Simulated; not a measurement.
# Cost against accuracy in the optics of TiSe2 (model structure)

Aim: to see which settings the spectrum of TiSe2 (model structure) depends on, and what each costs. The structure is a model built here, which may or may not match a known phase.

Method: DFT, PBE, plane-wave PAW, default files, scalar-relativistic, independent-particle optical response without local fields.

## (1) Starting point

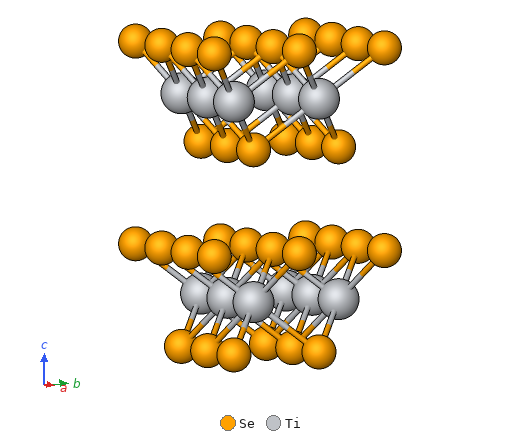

The starting structure, seen from the side, with the c axis up (selenium orange, titanium light grey). 3×2×1 cells are drawn. Bonds to atoms that aren't drawn are left out. Some periodic images of atoms are drawn too.

The cell holds 6 atoms: 4 Se and 2 Ti. Its edges and angles: a = 3.536 Å, b = 3.536 Å, c = 42.258 Å, α = 90.0°, β = 90.0°, γ = 120.0°. A layer of TiSe2 put 3.1 Å above a layer of TiSe2 on their mean lattice constant, shifted by (0.000, 0.000) and turned by 180 degrees. Vacuum lies along c. The height across the vacuum is the one that the program set for its solve, not the one typed.

## (2) Relaxation

The structure was built or cut out here, so it is relaxed before any spectrum is computed.

This step: DFT, PBE, plane-wave PAW, default files, scalar-relativistic, relaxation.

input.yaml reads:

```yaml
crystal:
  lattice:
    - [3.536, 0.0, 0.0]
    - [-1.768, 3.06226583, 0.0]
    - [0.0, 0.0, 25.2288832]
  atoms:
    - { symbol: Se, position: [0.0, 0.0, 0.43856248] }
    - { symbol: Se, position: [0.66666667, 0.33333333, 0.31709687] }
    - { symbol: Se, position: [0.0, 0.0, 0.68290313] }
    - { symbol: Se, position: [0.33333333, 0.66666667, 0.56143752] }
    - { symbol: Ti, position: [0.33333333, 0.66666667, 0.37782968] }
    - { symbol: Ti, position: [0.66666667, 0.33333333, 0.62217032] }
  periodic: [true, true, false]
kpoints:
  mp_grid: { grid: [9, 9, 1] }
scf:
  occupations: { method: fermi_dirac, width: 0.05 }
hamiltonian:
  xc: pbe
  pseudopotentials: { kind: paw }
  dispersion: d3bj
output:
  forces: true
  stress: true
relax:
  f_tol: 0.02
  max_steps: 50
  cell: {}
```

On the command line:

```console
> dft run input.yaml --threads 4 --pin off --max-ram 8192MiB --backend cpu --events-out ev --progress --plain --runs-dir out
```

Numbers of over 12 decimals in the logs are rounded to 6 here.

Output:

```text
[...]
cell:  # Å, volume = 444.0914 Å³
    - [3.483514, 0.0, 0]
    - [-1.741757, 3.016812, 0]
    - [0, 0, 42.257767]
  atoms:
    - { symbol: Se, position: [2.8326268267233512e-18, 0, 0.263681] }
    - { symbol: Se, position: [0.666667, 0.333333, 0.189813] }
    - { symbol: Se, position: [-7.248347949829208e-19, 0, 0.407236] }
    - { symbol: Se, position: [0.333333, 0.666667, 0.333405] }
    - { symbol: Ti, position: [0.333333, 0.666667, 0.226796] }
    - { symbol: Ti, position: [0.666667, 0.333333, 0.370140] }
[key lines of the parts left out:]
SCF converged after 7 iterations
Free energy (F): -26884.518656 eV
Fermi energy:    -5.371551 eV
P = ½ c Tr σ = -0.0090 N/m
```

It took 59 s on 4 threads of Intel Xeon Platinum 8175M at 2.50GHz (Skylake/Cascade Lake), shared host; peak memory 1 GiB; 3.3 min of CPU time.

With the open boundary the program solves in a cell lengthened to 42.3 Å along the normal; volumes below are of that cell.

Relaxation path:

| step | energy less that of the first step (eV) | largest force component (eV/Å) | volume (Å³) |
| --- | --- | --- | --- |
| 1 | 0.0000 | 0.1122 | 457.57 |
| 2 | -0.0004 | 0.3952 | 440.09 |
| 3 | -0.0284 | 0.0668 | 445.66 |
| 4 | -0.0300 | 0.0372 | 444.30 |
| 5 | -0.0302 | 0.0136 | 444.09 |
| 6* | -0.0298 | 0.0136 | 444.09 |

Relaxation steps marked * repeat the geometry before them on a plane-wave basis chosen anew for their cell, so energy and pressure can jump there. Relaxation step 2 was tried and not accepted.

The run keeps the 6 symmetry operations that it works with, so distortions that break them were not tested.

| cell as run | before | after | change |
| --- | --- | --- | --- |
| a (Å) | 3.536 | 3.484 | -1.5 % |
| b (Å) | 3.536 | 3.484 | -1.5 % |

The atoms that moved most (Å, along periodic axes as changes of fractional coordinates times the final cell, across vacuum about the mean position):

| atom | dx | dy | dz | length |
| --- | --- | --- | --- | --- |
| Se1 | 0.000 | 0.000 | 0.078 | 0.078 |
| Se4 | 0.000 | 0.000 | -0.075 | 0.075 |
| Ti6 | 0.000 | 0.000 | -0.055 | 0.055 |
| Ti5 | 0.000 | 0.000 | 0.052 | 0.052 |
| Se2 | 0.000 | 0.000 | 0.021 | 0.021 |
| Se3 | 0.000 | 0.000 | -0.020 | 0.020 |

The relaxed structure:

```xyz
6
Lattice="3.4835 0.0000 0.0000 -1.7418 3.0168 0.0000 0.0000 0.0000 42.2578" Properties=species:S:1:pos:R:3
Se    0.0000    0.0000   11.1426
Se    1.7418    1.0056    8.0211
Se    0.0000    0.0000   17.2089
Se    0.0000    2.0112   14.0890
Ti    0.0000    2.0112    9.5839
Ti    1.7418    1.0056   15.6413
```

The relaxation ends with a largest force component of 0.014 eV/Å.

## (3) Spectrum

With the density converged, the vertical transitions are summed over the zone.

This step: DFT, PBE, plane-wave PAW, default files, scalar-relativistic, independent-particle optical response without local fields.

input.yaml reads:

```yaml
crystal:
  lattice:
    - [3.4835144184, 0.0, 0.0]
    - [-1.7417572092, 3.0168119808, 0.0]
    - [0.0, 0.0, 42.2577668147]
  atoms:
    - { symbol: Se, position: [0.0, 0.0, 0.2636810503] }
    - { symbol: Se, position: [0.6666666667, 0.3333333333, 0.1898125554] }
    - { symbol: Se, position: [0.0, 0.0, 0.4072361577] }
    - { symbol: Se, position: [0.3333333333, 0.6666666667, 0.333405415] }
    - { symbol: Ti, position: [0.3333333333, 0.6666666667, 0.2267955938] }
    - { symbol: Ti, position: [0.6666666667, 0.3333333333, 0.3701399658] }
  periodic: [true, true, false]
kpoints:
  mp_grid: { grid: [12, 12, 1] }
scf:
  occupations: { method: fermi_dirac, width: 0.1 }
hamiltonian:
  xc: pbe
  pseudopotentials: { kind: paw }
output:
  optics:
    e_range: [0, 12]
    de: 0.05
    sigma: 0.05
    drude_damping: 0.1
    nscf_kmesh: { grid: [18, 18, 1] }
    bands: { spectra_wanted_up_to: 12 }
```

Output:

```text
[...]
Crystal: 6 atoms, lattice volume = 444.091 Å³
Basis set: ecut = 420 eV, 8667 PW (Γ)
Bands: 53, of which v1, the nominal top of the filled ones, is band 44 counted from 1 (43 counted from 0)
[...]
k-points: 19 of 144 (time reversal used)
[...]
SCF 1 converged in 11 iterations: F = -26882.331590 eV  dr2 = 7.12e-12
[...]
SCF converged after 11 iterations
Free energy (F): -26882.331590 eV
[...]
Fermi energy:    -5.355440 eV
[...]
(head of the table of spectra)
# intraband_term = drude
# n_periodic_directions = 2
# eps1_interband_at_0(xx yy zz xy xz yz) = 26.111695 26.111695 9.449422 -0.000000 0.000000 -0.000000
# eps1_interband_at_0_completed(xx yy zz) = 26.127246 26.127246 9.464661
# k_sum = mesh_cells
# eps2_relative_error = 0.0016
# drude_weight_relative_error = 0.0028
# eps1_interband_at_0_relative_error = 0.0037
# f_sum_interband_n_eff(xx yy zz) = 37.691242 37.691242 38.712944
# f_sum_interband_n_eff_momentum_only(xx yy zz) = 33.306324 33.306324 34.310546
# fermi_ev = -5.342964
# fermi_mp_grid = 18 18 1
# fermi_mp_shift = 0 0 0
# occupation_method = fermi_dirac
# smearing_width_ev = 1e-1
# drude_damping_ev = 1e-1
# drude_plasma_energy_squared_ev2(xx yy zz xy xz yz) = 2.924333 2.924333 0.000000 0.000000 0.000000 0.000000
# drude_plasma_energy_ev(xx yy zz) = 1.710068 1.710068 0.000000
# f_sum_intraband_n_eff(xx yy zz) = 0.941856 0.941856 0.000000
# f_sum_n_eff(xx yy zz) = 38.633099 38.633099 38.712944 of n_electrons = 88.000000
```

Wall time 7.8 min (4 threads); peak memory 2.8 GiB.

Numbers from this step:

- strongest absorbance peak: 1.115 eV
- peak absorbance: 27.91 %
- bands summed: 121
- spectra valid up to: 20.03 eV
- program's estimate of the k-sum error in Im epsilon: 0.16 %
- electrons in the f-sum: 38.63

The absorbance of the free sheet, E ∥ x or y has structure finer than the step of the table below, so its rows give means over 0.5 eV, whole bins alone (the curve runs from 0.3 to 12 eV). Peaks (eV: height): 1.10: 27.8, 2.60: 14.4, 3.80: 27.5, 4.75: 24.1, 5.50: 17.7, 7.90: 17.9, 9.85: 23.8.

Table of absorbance of the free sheet, E ∥ x or y by photon energy; means over each step:

| photon energy (eV) | absorbance of the free sheet, E ∥ x or y (%) |
| --- | --- |
| 1.0 | 20.3 |
| 1.5 | 12.0 |
| 2.0 | 6.38 |
| 2.5 | 11.4 |
| 3.0 | 11.6 |
| 3.5 | 20.1 |
| 4.0 | 23.1 |
| 4.5 | 20.6 |
| 5.0 | 19.0 |
| 5.5 | 15.3 |
| 6.0 | 9.53 |
| 6.5 | 7.46 |
| 7.0 | 6.34 |
| 7.5 | 12.5 |
| 8.0 | 16.4 |
| 8.5 | 20.0 |
| 9.0 | 21.9 |
| 9.5 | 23.0 |
| 10.0 | 21.9 |
| 10.5 | 20.8 |
| 11.0 | 18.7 |
| 11.5 | 17.0 |

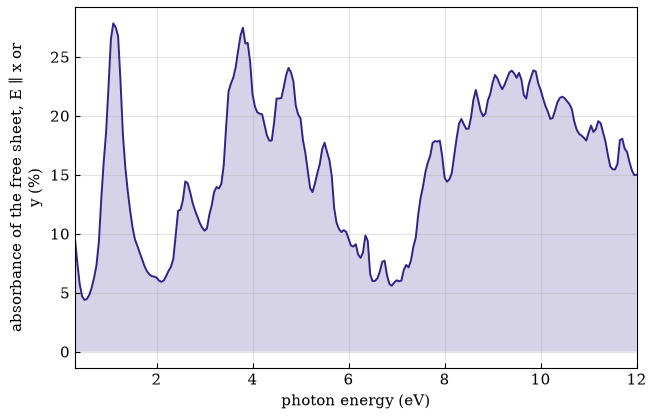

Absorbance of the free sheet, E ∥ x or y against photon energy.

## (4) Line width, 0.3 eV

The broadening is typed; it stands in for lifetimes and for the finite mesh, and it sets peak heights.

Changes to input.yaml since step 3:

```diff
@@ -24,3 +24,3 @@
     de: 0.05
-    sigma: 0.05
+    sigma: 0.3
     drude_damping: 0.1
```

Output:

```text
[...]
Crystal: 6 atoms, lattice volume = 444.091 Å³
Basis set: ecut = 420 eV, 8667 PW (Γ)
Bands: 53, of which v1, the nominal top of the filled ones, is band 44 counted from 1 (43 counted from 0)
[...]
k-points: 19 of 144 (time reversal used)
[...]
SCF 1 converged in 11 iterations: F = -26882.331590 eV  dr2 = 7.12e-12
[...]
SCF converged after 11 iterations
Free energy (F): -26882.331590 eV
[...]
Fermi energy:    -5.355440 eV
[...]
(head of the table of spectra)
# intraband_term = drude
# n_periodic_directions = 2
[...]
# eps1_interband_at_0_completed(xx yy zz) = 14.873984 14.873984 4.696637
# k_sum = mesh_cells
# eps2_relative_error = 0.0017
# drude_weight_relative_error = 0.0103
# eps1_interband_at_0_relative_error = 0.0119
# f_sum_interband_n_eff(xx yy zz) = 38.031092 38.031092 39.040692
# f_sum_interband_n_eff_momentum_only(xx yy zz) = 33.529128 33.529128 34.512015
# fermi_ev = -5.342966
# fermi_mp_grid = 18 18 1
# fermi_mp_shift = 0 0 0
# occupation_method = fermi_dirac
# smearing_width_ev = 1e-1
# drude_damping_ev = 1e-1
[...]
# drude_plasma_energy_ev(xx yy zz) = 1.710127 1.710127 0.000000
# f_sum_intraband_n_eff(xx yy zz) = 0.941921 0.941921 0.000000
# f_sum_n_eff(xx yy zz) = 38.973013 38.973013 39.040692 of n_electrons = 88.000000
```

Run time: 5.3 min. Hardware: 4 threads; peak memory 2.9 GiB.

Numbers from this step:

- strongest absorbance peak: 3.819 eV
- peak absorbance: 24.09 %
- bands summed: 128
- spectra valid up to: 20.65 eV
- program's estimate of the k-sum error in Im epsilon: 0.17 %
- electrons in the f-sum: 38.97

The absorbance of the free sheet has structure finer than the step of the table below, so its rows give means over 0.5 eV, whole bins alone (the curve runs from 0.3 to 12 eV). Peaks (eV: height): base run 1.10: 27.8, 2.60: 14.4, 3.80: 27.5, 4.75: 24.1, 5.50: 17.7, 7.90: 17.9, 9.85: 23.8; line width, 0.3 eV 1.15: 21.3, 3.80: 24.1, 9.45: 23.1.

The runs together. Absorbance of the free sheet against photon energy; means over each step:

| photon energy (eV) | base run (%) | line width, 0.3 eV (%) |
| --- | --- | --- |
| 1.0 | 20.3 | 17.6 |
| 1.5 | 12.0 | 14.6 |
| 2.0 | 6.38 | 7.47 |
| 2.5 | 11.4 | 10.6 |
| 3.0 | 11.6 | 12.7 |
| 3.5 | 20.1 | 19.9 |
| 4.0 | 23.1 | 22.7 |
| 4.5 | 20.6 | 20.9 |
| 5.0 | 19.0 | 19.2 |
| 5.5 | 15.3 | 14.9 |
| 6.0 | 9.53 | 10.2 |
| 6.5 | 7.46 | 7.50 |
| 7.0 | 6.34 | 7.00 |
| 7.5 | 12.5 | 12.4 |
| 8.0 | 16.4 | 16.6 |
| 8.5 | 20.0 | 19.5 |
| 9.0 | 21.9 | 22.0 |
| 9.5 | 23.0 | 23.0 |
| 10.0 | 21.9 | 21.9 |
| 10.5 | 20.8 | 20.5 |
| 11.0 | 18.7 | 18.8 |
| 11.5 | 17.0 | 17.1 |

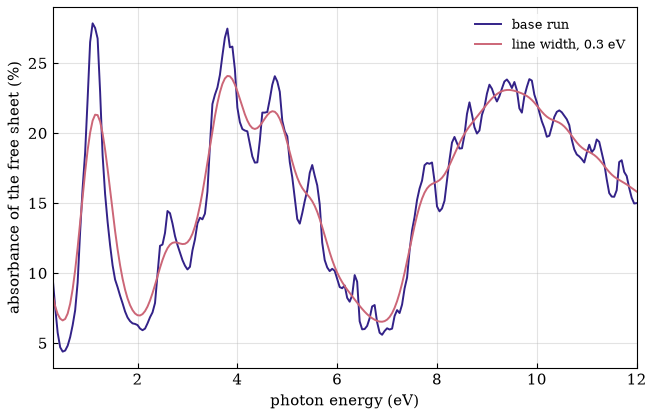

Absorbance of the free sheet against photon energy.

The strongest peak, at 1.12 eV before, now lies at 3.82 eV (another peak of like height takes the lead), in 68 % of the base run's time.

## (5) Another setting tried

In this try the input is made faulty on purpose, to show what that does.

Changes to input.yaml since step 4:

```diff
@@ -17,2 +17,3 @@
   occupations: { method: fermi_dirac, width: 0.1 }
+  max_iter: 60
 hamiltonian:
@@ -24,5 +25,6 @@
     de: 0.05
-    sigma: 0.3
+    sigma: 0.05
     drude_damping: 0.1
-    nscf_kmesh: { grid: [18, 18, 1] }
+    nscf_kmesh: { grid: [1, 1, 1] }
     bands: { spectra_wanted_up_to: 12 }
+    kdotp_interpolation: "off"
```

Output:

```text
[...]
Crystal: 6 atoms, lattice volume = 444.091 Å³
Basis set: ecut = 420 eV, 8667 PW (Γ)
Bands: 53, of which v1, the nominal top of the filled ones, is band 44 counted from 1 (43 counted from 0)
Symmetry: 6 space group operations
[...]
k-points: 19 of 144 (time reversal used)
[...]
SCF iter   1: F=—  HF=-26882.343819 eV  |F-HF|=—  |Δ(HF+E_count)|=         —  Δρ=1.24e-3  dr2=5.44e-2  ethr=1.77e-3  ⟨swp⟩=11.3  Hψ=4724  notcnv=0
[...]
SCF iter  11: F=-26882.331590 eV  HF=-26882.331590 eV  |F-HF|=1.75e-10  |Δ(HF+E_count)|=  6.55e-11  Δρ=3.12e-8  dr2=7.12e-12  ethr=1.00e-12  ⟨swp⟩=6.7  Hψ=3171  notcnv=0
SCF 1 converged in 11 iterations: F = -26882.331590 eV  dr2 = 7.12e-12
[...]
NSCF: frozen V_eff on 1 k-points
WARN: output.optics: on 3 of the rows wanted, those up to 12.000 eV, the interband eps1 + i eps2 is not bounded in the bands left out, and is left empty along some axis. In full: what the bands over the 121 summed would add to the interband eps1 and eps2 is held between a lower and an upper bound (15 Lanczos steps). eps1_interband and eps2_interband are given on every row as the summed bands alone make them. Along an axis, on a row where the two bounds hold the interband eps1 + i eps2 to 0.5 % of its modulus, its cells (eps1_interband_completed, eps2_interband_completed) are given (a cell that is left empty reads nan in the table and null in the record). [rest of the remark cut]
SCF converged after 11 iterations
Free energy (F): -26882.331590 eV
[...]
Internal energy: -26882.276141 eV  (E = F + TS)
E sigma→0 (E₀):  -26882.303866 eV
Entropy (-TS):   -0.055449 eV (-9.242 meV/atom)
Fermi energy:    -5.355440 eV
[...]
--- Band table (eV; the first three rows and the last of 19) ---
  k-point 0: bands = [... 40 lower, -4.8053, -4.8053, -4.7755, -4.7755, -4.7679, -4.7679, -4.6753, -4.6753, ... 5 higher]
  k-point 1: bands = [... 40 lower, -5.6923, -5.5955, -5.3443, -5.2635, -4.6929, -4.6329, -4.2829, -4.2243, ... 5 higher]
  k-point 2: bands = [... 40 lower, -6.5410, -5.9017, -5.8403, -5.7400, -4.8125, -4.7678, -3.9767, -3.9392, ... 5 higher]
  k-point 18: bands = [... 40 lower, -7.7512, -7.6210, -7.5184, -7.4266, -4.0345, -4.0246, -3.9025, -3.8096, ... 5 higher]
  the weakly bound empty levels are not read free of the cell's end (no_gap_told)
```

Run time: 18 s. Hardware: 4 threads; peak memory 1.1 GiB; 66 s of CPU time.

The run finished. A setting was moved off its sound value on purpose, so it serves as a test and not as the result.

The fault put into the input: one k-point with the interpolation off (output.optics.kdotp_interpolation = "off" and output.optics.nscf_kmesh.grid = [1, 1, 1]).

The cure is to go back to the base run's input.

## (6) Sum at the mesh points, 16×16×1

Without k·p interpolation the sum runs over the mesh points alone, as most programs do it; it is cheaper and noisier.

Changes to input.yaml since step 5:

```diff
@@ -17,3 +17,2 @@
   occupations: { method: fermi_dirac, width: 0.1 }
-  max_iter: 60
 hamiltonian:
@@ -27,4 +26,4 @@
     drude_damping: 0.1
-    nscf_kmesh: { grid: [1, 1, 1] }
+    nscf_kmesh: { grid: [16, 16, 1] }
+    kdotp_interpolation: "off"
     bands: { spectra_wanted_up_to: 12 }
-    kdotp_interpolation: "off"
```

Output:

```text
[...]
Crystal: 6 atoms, lattice volume = 444.091 Å³
Basis set: ecut = 420 eV, 8667 PW (Γ)
Bands: 53, of which v1, the nominal top of the filled ones, is band 44 counted from 1 (43 counted from 0)
[...]
k-points: 19 of 144 (time reversal used)
[...]
SCF 1 converged in 11 iterations: F = -26882.331590 eV  dr2 = 7.12e-12
[...]
SCF converged after 11 iterations
Free energy (F): -26882.331590 eV
[...]
Fermi energy:    -5.355440 eV
[...]
(head of the table of spectra)
# intraband_term = drude
# n_periodic_directions = 2
[...]
# eps1_interband_at_0_completed(xx yy zz) = 24.966995 24.966995 9.540864
# k_sum = mesh_points (output.optics.kdotp_interpolation: off)
# f_sum_interband_n_eff(xx yy zz) = 37.668378 37.668378 38.699497
# f_sum_interband_n_eff_momentum_only(xx yy zz) = 33.304790 33.304790 34.308644
# fermi_ev = -5.343534
# fermi_mp_grid = 16 16 1
# fermi_mp_shift = 0 0 0
# occupation_method = fermi_dirac
# smearing_width_ev = 1e-1
# intraband_participation_number = 17.330635 of 256 mesh points
# intraband_mesh_spread = 0.752865
# drude_damping_ev = 1e-1
[...]
# drude_plasma_energy_ev(xx yy zz) = 1.771390 1.771390 0.000000
# intraband_mesh_error_estimate(xx yy zz lowest highest) = +0.109489 +0.109489 none +0.109489 +0.109489
# f_sum_intraband_n_eff(xx yy zz) = 1.010616 1.010616 0.000000
# f_sum_n_eff(xx yy zz) = 38.678994 38.678994 38.699497 of n_electrons = 88.000000
```

Run time: 2.1 min. Hardware: 4 threads; peak memory 2.5 GiB; 8.2 min of CPU time.

Read-outs, printed or worked out from the files:

| Property | Result |
| --- | --- |
| bands summed | 121 |
| spectra valid up to | 20.13 eV |
| electrons in the f-sum | 38.68 |

The sum runs over mesh points 0.13 Å⁻¹ apart with no interpolation, so peaks are partly noise of the mesh, and the Drude plasma energy, a sum over the Fermi surface, isn't converged.

(Part 1 of 2 ends here.)

[Logs are printed without paths, hosts, clocks, repeated set-up lines and the standing remarks that a program may print on its own settings, such as how far it seeks lower states.]

[Hosts, paths, dates, database ids (printed as entryN), source tags and the programs' standing remarks are cut or masked in the printed files.]
